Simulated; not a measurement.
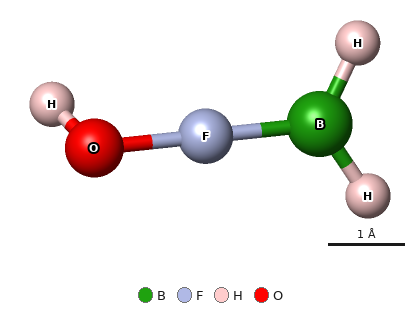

**Figure 1.** The input geometry (ball-and-stick view, seen at a tilt).

# Run report: BH₃OF, geometry relaxation (part 1 of 2)

The run: geometry relaxation of BH₃OF, multiplicity 2. Method and program: UKS revPBE-D4/def2-SVP.

The input holds or restrains some coordinates. It belongs to a series of runs on one base structure; here: pulled along the bonds that form and break, towards end A.

## The input
```yaml
crystal:
  periodic: [false, false, false]
  atoms:
    - { symbol: B, position_ang: [0.0, 0.0, 0.0] }
    - { symbol: F, position_ang: [0.0, 0.0, 1.57] }
    - { symbol: H, position_ang: [1.0305, 0.0, -0.595] }
    - { symbol: H, position_ang: [-1.0305, 0.0, -0.595] }
    - { symbol: O, position_ang: [0.0, 0.0, 3.1] }
    - { symbol: H, position_ang: [-0.5144, -0.8011, 3.4371] }
magnetization:
  spin_polarized: true
  initial_magnetization: 1
basis:
  gaussian: { orbitals: def2-SVP }
hamiltonian:
  xc: revpbe
  dispersion: d4
relax:
  f_tol: 0.15
  max_steps: 25
  restrain:
    - { distance: [1, 4], at: 2.43, k: 30.0 }
    - { distance: [0, 1], at: 1.32, k: 30.0 }
output:
  orbitals: {}
```

Run on 1 thread of Intel Xeon (Granite Rapids), 32 GiB of memory available, shared host.

Command:
```bash
dft run input.yaml --threads 1 --pin off --max-ram 2048MiB --backend cpu --events-out ev --progress --plain --runs-dir out
```

## What the program printed
```
The last accepted step is kept in [file] (removed where the run ends without a failure and the disk answers)
Engine: dft, x86_64-unknown-linux-gnu
Functional definition: revPBE
  parameter kappa = 1.245
  parameter beta = 0.06672455060314922
  exchange = pbe_x(kappa = kappa, mu = beta*pi^2/3)
  correlation = pbe_c(beta = beta)
619 factors; their error is unknown
mean field evaluation 1: about -5474.1358 eV, gradient 3.0e1 eV
mean field evaluation 2: about -5390.6006 eV, gradient 1.1e2 eV
mean field evaluation 4: about -5477.4627 eV, gradient 5.9e0 eV
mean field evaluation 8: about -5477.6098 eV, gradient 1.7e-1 eV
mean field evaluation 16: about -5477.5870 eV, gradient 5.3e-5 eV
mean field -5477.58698027 eV, -201.2976086832 hartree, gradient 1.3e-5 eV, S^2 0.752467; 1 other end points of the search recorded, 0 dependent functions left out
the calculation of the forces begins
reference -5477.58701766 eV, -201.2976100572 hartree; 13, 12 occupied and 44, 45 virtual orbitals, 619 factors
relax step   1: F+E_penalty+E_count = -5477.74828154 eV  Δ(F+E_penalty+E_count) = +0.000e0 eV  max|allowed force component| = 1.267e1 eV/Å  E_restraint = 13.08750000 eV  max|allowed force component, restraints' pulls added| = 4.717e1 eV/Å  Δτ_max = 0.0000 Å  (42 SCF iters, accepted)
  distance F 1 - O 4 = 1.5300 Å
  distance B 0 - F 1 = 1.5700 Å
these checks for a lower state are left out or cut short: starts, cluster_reference, orbital_swaps, neighbouring_geometries, increment
619 factors; their error is unknown
mean field -5480.33260769 eV, -201.3985086296 hartree, gradient 1.8e-5 eV, S^2 0.751777; 0 other end points of the search recorded, 0 dependent functions left out
[... from here on the field's lines of each further geometry are left out, up to the last ...]
relax step   2: F+E_penalty+E_count = -5480.48739100 eV  Δ(F+E_penalty+E_count) = -2.739e0 eV  max|allowed force component| = 4.573e0 eV/Å  E_restraint = 4.07424088 eV  max|allowed force component, restraints' pulls added| = 2.250e1 eV/Å  Δτ_max = 0.1949 Å  (37 SCF iters, accepted)
relax step   3: F+E_penalty+E_count = -5480.94081739 eV  Δ(F+E_penalty+E_count) = -4.534e-1 eV  max|allowed force component| = 3.007e0 eV/Å  E_restraint = 0.44235810 eV  max|allowed force component, restraints' pulls added| = 5.488e0 eV/Å  Δτ_max = 0.1949 Å  (42 SCF iters, accepted)
relax step   4: F+E_penalty+E_count = -5481.14591463 eV  Δ(F+E_penalty+E_count) = -2.051e-1 eV  max|allowed force component| = 2.532e-1 eV/Å  E_restraint = 0.00443571 eV  max|allowed force component, restraints' pulls added| = 3.716e-1 eV/Å  Δτ_max = 0.1716 Å  (84 SCF iters, accepted)
relax step   5: F+E_penalty+E_count = -5481.14954680 eV  Δ(F+E_penalty+E_count) = -3.632e-3 eV  max|allowed force component| = 3.062e-1 eV/Å  E_restraint = 0.00306865 eV  max|allowed force component, restraints' pulls added| = 1.836e-1 eV/Å  Δτ_max = 0.0905 Å  (71 SCF iters, accepted)
relax step   6: F+E_penalty+E_count = -5481.15184399 eV  Δ(F+E_penalty+E_count) = -2.297e-3 eV  max|allowed force component| = 3.066e-1 eV/Å  E_restraint = 0.00213022 eV  max|allowed force component, restraints' pulls added| = 6.689e-2 eV/Å  Δτ_max = 0.0677 Å  (69 SCF iters, accepted)
relax step   7: F+E_penalty+E_count = -5481.16311274 eV  Δ(F+E_penalty+E_count) = -1.127e-2 eV  max|allowed force component| = 4.681e-1 eV/Å  E_restraint = 0.01797529 eV  max|allowed force component, restraints' pulls added| = 7.329e-1 eV/Å  Δτ_max = 0.1961 Å  (70 SCF iters, rejected (line search))
relax step   8: F+E_penalty+E_count = -5481.15685435 eV  Δ(F+E_penalty+E_count) = -5.010e-3 eV  max|allowed force component| = 2.669e-1 eV/Å  E_restraint = 0.00444932 eV  max|allowed force component, restraints' pulls added| = 1.914e-1 eV/Å  Δτ_max = 0.0938 Å  (71 SCF iters, accepted)
relax step   9: F+E_penalty+E_count = -5481.16282608 eV  Δ(F+E_penalty+E_count) = -5.972e-3 eV  max|allowed force component| = 2.592e-1 eV/Å  E_restraint = 0.00409911 eV  max|allowed force component, restraints' pulls added| = 2.274e-1 eV/Å  Δτ_max = 0.1000 Å  (67 SCF iters, accepted)
relax step  10: F+E_penalty+E_count = -5481.16794894 eV  Δ(F+E_penalty+E_count) = -5.123e-3 eV  max|allowed force component| = 2.442e-1 eV/Å  E_restraint = 0.00270400 eV  max|allowed force component, restraints' pulls added| = 1.132e-1 eV/Å  Δτ_max = 0.0962 Å  (68 SCF iters, accepted)
relax step  11: F+E_penalty+E_count = -5481.18226094 eV  Δ(F+E_penalty+E_count) = -1.431e-2 eV  max|allowed force component| = 4.668e-1 eV/Å  E_restraint = 0.01818353 eV  max|allowed force component, restraints' pulls added| = 6.281e-1 eV/Å  Δτ_max = 0.1950 Å  (52 SCF iters, rejected (line search))
relax step  12: F+E_penalty+E_count = -5481.17330760 eV  Δ(F+E_penalty+E_count) = -5.359e-3 eV  max|allowed force component| = 2.889e-1 eV/Å  E_restraint = 0.00167807 eV  max|allowed force component, restraints' pulls added| = 1.514e-1 eV/Å  Δτ_max = 0.0927 Å  (68 SCF iters, accepted)
relax step  13: F+E_penalty+E_count = -5481.17530907 eV  Δ(F+E_penalty+E_count) = -2.001e-3 eV  max|allowed force component| = 3.565e-1 eV/Å  E_restraint = 0.00638956 eV  max|allowed force component, restraints' pulls added| = 5.313e-1 eV/Å  Δτ_max = 0.0975 Å  (71 SCF iters, rejected (line search))
relax step  14: F+E_penalty+E_count = -5481.17859246 eV  Δ(F+E_penalty+E_count) = -5.285e-3 eV  max|allowed force component| = 2.747e-1 eV/Å  E_restraint = 0.00296217 eV  max|allowed force component, restraints' pulls added| = 1.109e-1 eV/Å  Δτ_max = 0.0469 Å  (46 SCF iters, accepted)
relax step  15: F+E_penalty+E_count = -5481.18335994 eV  Δ(F+E_penalty+E_count) = -4.767e-3 eV  max|allowed force component| = 2.168e-1 eV/Å  E_restraint = 0.00424283 eV  max|allowed force component, restraints' pulls added| = 1.524e-1 eV/Å  Δτ_max = 0.0488 Å  (47 SCF iters, accepted)
relax step  16: F+E_penalty+E_count = -5481.18993714 eV  Δ(F+E_penalty+E_count) = -6.577e-3 eV  max|allowed force component| = 2.112e-1 eV/Å  E_restraint = 0.00478584 eV  max|allowed force component, restraints' pulls added| = 2.099e-1 eV/Å  Δτ_max = 0.0750 Å  (72 SCF iters, accepted)
the calculation of the forces begins
reference -5481.05320712 eV, -201.4249901704 hartree; 13, 12 occupied and 44, 45 virtual orbitals, 619 factors
relax step  17: F+E_penalty+E_count = -5481.20065303 eV  Δ(F+E_penalty+E_count) = -1.072e-2 eV  max|allowed force component| = 2.030e-1 eV/Å  E_restraint = 0.00403374 eV  max|allowed force component, restraints' pulls added| = 1.387e-1 eV/Å  Δτ_max = 0.1125 Å  (50 SCF iters, accepted)
  distance F 1 - O 4 = 2.4401 Å
  distance B 0 - F 1 = 1.3329 Å
619 factors; their error is unknown
mean field evaluation 256: about -5476.7350 eV, gradient 3.5e1 eV
mean field evaluation 288: about -5481.0414 eV, gradient 1.5e0 eV
```

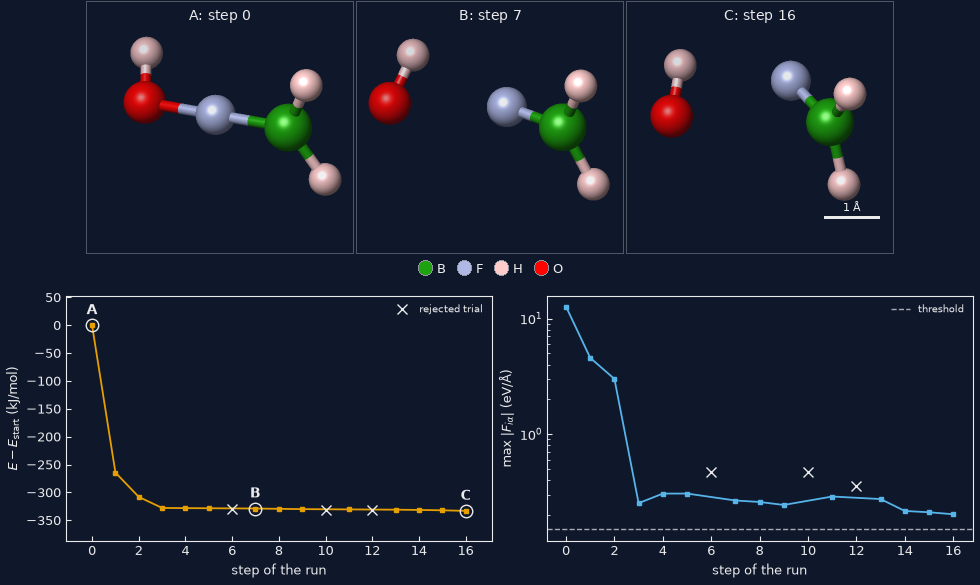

**Figure 2.** Frames of the restrained relaxation (ball-and-stick view, seen at a tilt) above the curves, on which the letters mark them (the first geometry is step 0 here and step 1 in the log).

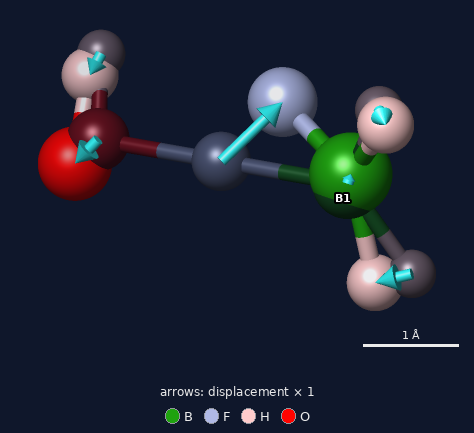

**Figure 3.** Start (faint) and end (solid) with the displacements as teal arrows, at true length (ball-and-stick view, seen at a tilt). The two geometries are laid on each other by the best rigid fit. Over 16 geometry steps the energy falls by 333.1 kJ/mol. The largest force component goes from 13 to 0.2 eV/Å. The line search rejected the trial steps at points 6, 10, 12 (counted from 0) and went back. F2 moves most after the best rigid fit: 0.90 Å. Largest moves by element: F 0.90 Å, H 0.41 Å, O 0.37 Å, B 0.11 Å. Among the contacts that change: F2–O5 1.530 → 2.440 Å, B1–F2 1.570 → 1.333 Å, B1–H3 1.190 → 1.220 Å, O5–H6 1.010 → 0.991 Å. Among the angles that change: H3–B1–H4 120.0° → 124.8°, F2–B1–H4 120.0° → 117.0°. (Atoms are counted from 1 in the order of the input.)

```
mean field -5481.05317127 eV, -201.4249888527 hartree, gradient 2.3e-6 eV, S^2 0.751707; 4 other end points of the search recorded, 0 dependent functions left out
the calculation of the forces begins
reference -5481.05320712 eV, -201.4249901704 hartree; 13, 12 occupied and 44, 45 virtual orbitals, 619 factors
Total energy: -5481.20068889 eV, -201.4304100254 hartree
Atom 0 at    -0.066745    -0.050776    -0.013249 Å, force     0.058412     0.134847    -0.190501 eV/Å
Atom 1 at    -0.404889    -0.669994     1.117611 Å, force    -0.112717    -0.202993    -0.086551 eV/Å
Atom 2 at     1.114112     0.183955    -0.211319 Å, force    -0.064508    -0.019631     0.039044 eV/Å
Atom 3 at    -0.971660     0.226567    -0.786130 Å, force     0.050315    -0.008989     0.049941 eV/Å
Atom 4 at     0.208398     0.141835     3.335500 Å, force    -0.013515    -0.006116     0.196855 eV/Å
Atom 5 at    -0.393617    -0.632686     3.474687 Å, force     0.082012     0.102880    -0.008788 eV/Å
Dipole moment:    -0.178631    -0.215652    -0.081917 e Å
```

## Trajectory as extended XYZ (Å, eV, eV/Å), 17 frames, from step=1 to step=17
```
6
Properties=species:S:1:pos:R:3:forces:R:3 step=1 energy=-5477.74828
B     0.0000    0.0000    0.0000   -0.0371   0.0011   2.4659
F     0.0000    0.0000    1.5700   -0.0785  -0.1412 -12.6728
H     1.0305    0.0000   -0.5950    0.7323   0.0287   0.1984
H    -1.0305    0.0000   -0.5950   -0.7409  -0.0580   0.1756
O     0.0000    0.0000    3.1000   -0.1773  -0.4739  10.5037
H    -0.5144   -0.8011    3.4371    0.3015   0.6432  -0.6709
6
Properties=species:S:1:pos:R:3:forces:R:3 step=2 energy=-5480.48739
B    -0.0003    0.0003   -0.0238    0.0336   0.0498   2.1700
F     0.0050    0.0076    1.3792   -0.0525  -0.1091  -4.5728
H     1.0454    0.0007   -0.5940    0.6154  -0.0011  -0.0754
H    -1.0458   -0.0014   -0.5942   -0.6368  -0.0170  -0.0654
O     0.0074    0.0069    3.2947   -0.0479  -0.0875   2.7340
H    -0.5261   -0.8152    3.4553    0.0882   0.1649  -0.1905
6
Properties=species:S:1:pos:R:3:forces:R:3 step=3 energy=-5480.94082
B     0.0005    0.0034   -0.0434    0.0115   0.0047  -2.9388
F     0.0013    0.0014    1.2221   -0.0167  -0.0420   3.0065
H     1.0603   -0.0005   -0.6012    0.4719   0.0088  -0.3390
H    -1.0603   -0.0008   -0.6010   -0.4761   0.0046  -0.3323
O     0.0130    0.0189    3.4891   -0.3066  -0.4752   0.6020
H    -0.5292   -0.8235    3.4515    0.3161   0.4990   0.0016
```

The revPBE-D4/def2-SVP relaxation behind this (6 atoms in its input) took 29 s on one thread of Intel Xeon 6975P-C (Granite Rapids). The machine was shared, so the time is rough. The program was a development build.
